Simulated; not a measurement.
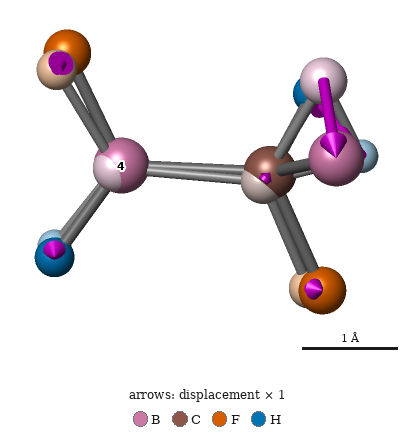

This is a relaxation of CH$_{2}$B$_{2}$F$_{2}$. The starting structure is drawn faded, the final one solid; purple arrows show the displacements, at their true length. The two geometries are superimposed by the best rigid fit.

A ball-and-stick model, seen at a tilt.

The run was meant to prepare an end point of a later path (hydrogen shift) calculation, from a guessed geometry; whether the relaxed structure still is that end point isn't judged here.

The calculation used an electronic-structure code, RKS PBE-D4/def2-SVP. Settings: no spin polarisation; force threshold 0.02 eV/Å; at most 50 steps.

Question: What did the optimiser do to the structure, and how much energy did it gain?

Answer: The energy falls by 460.8 kJ/mol in 18 geometry steps. The largest force component goes from 15 to 0.016 eV/Å. The atom that moves furthest after the best rigid fit is an H atom (1.19 Å). By element the largest moves are H 1.19 Å, B 1.12 Å, F 0.39 Å, C 0.12 Å. Some distances before and after: B–H 0.984 → 2.162 Å, B–C 1.395 → 1.600 Å, C–F 1.365 → 1.411 Å, B–H 1.171 → 1.215 Å. Bonds break: B–H (0.98 → 2.16 Å). Among the angles between lasting bonds that change: B–C–H 44.6° → 103.8°, B–C–H 158.3° → 109.7°, B–C–F 132.1° → 98.9°. Cost: 42 s on 1 thread of Intel(R) Xeon(R) Platinum 8259CL CPU @ 2.50GHz (Skylake/Cascade Lake) (shared host), peak memory 0.17 GiB.
